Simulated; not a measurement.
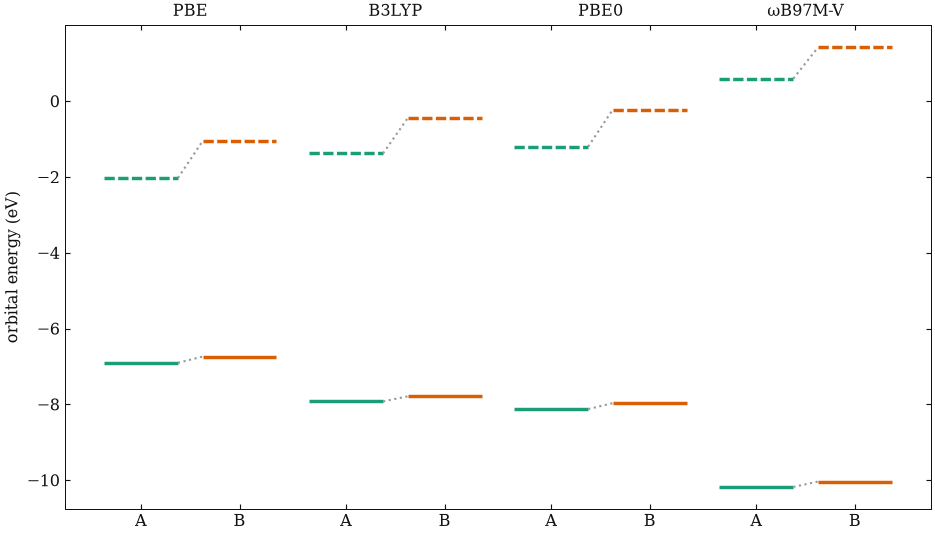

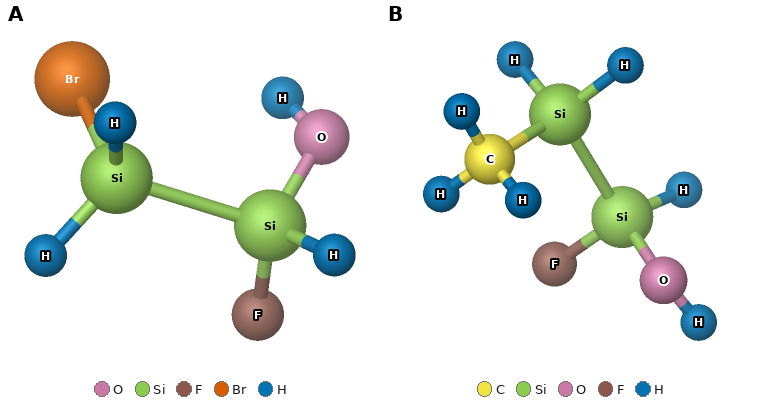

One change: A, Si₂H₄OBrF (SMILES O[Si@H](F)[SiH2]Br), becomes B, CH₇FOSi₂ (SMILES C[SiH2][Si@@H](O)F). Br on Si is replaced by CH₃. HOMO (solid) and LUMO (dashed) computed in def2-TZVPP at PBE0-D4/def2-TZVP geometries, both minima by their frequencies, gas phase. Empty levels above zero depend strongly on the basis.

What does the change do to HOMO and LUMO?

PBE: the HOMO rises by 0.17 eV, the LUMO rises by 0.97 eV, and the separation goes from 4.88 to 5.69 eV. B3LYP: the HOMO rises by 0.13 eV, the LUMO rises by 0.93 eV, and the separation goes from 6.55 to 7.34 eV. PBE0: the HOMO rises by 0.16 eV, the LUMO rises by 0.98 eV, and the separation goes from 6.92 to 7.75 eV. ωB97M-V: the HOMO rises by 0.14 eV, the LUMO rises by 0.82 eV, and the separation goes from 10.78 to 11.45 eV.

Do the functionals agree on the effect?

They agree on the direction for both levels; the HOMO shift lies between 0.13 and 0.17 eV and the LUMO shift between 0.82 and 0.98 eV, while the separations themselves differ by up to 5.9 eV between functionals.

Known limits of this run: one conformer of each flexible molecule.
